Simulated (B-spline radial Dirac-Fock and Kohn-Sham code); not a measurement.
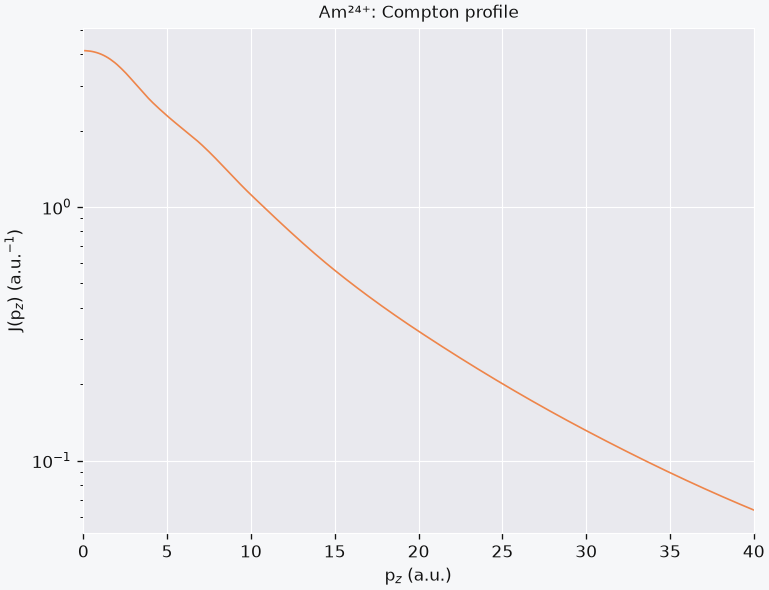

The total Compton profile J(pz). The figure is for the ion Am²⁴⁺ ([Xe] 4f14 5d3). Level of theory: the impulse approximation on the Dirac–Fock momentum density (average of configuration); calculated with a B-spline radial code.

What is the area under the whole profile, from −∞ to ∞?

71, the number of electrons.

What is the half width at half maximum?

About 5.9 a.u.

What is the peak value?

J(0) = 4.13 a.u.⁻¹.
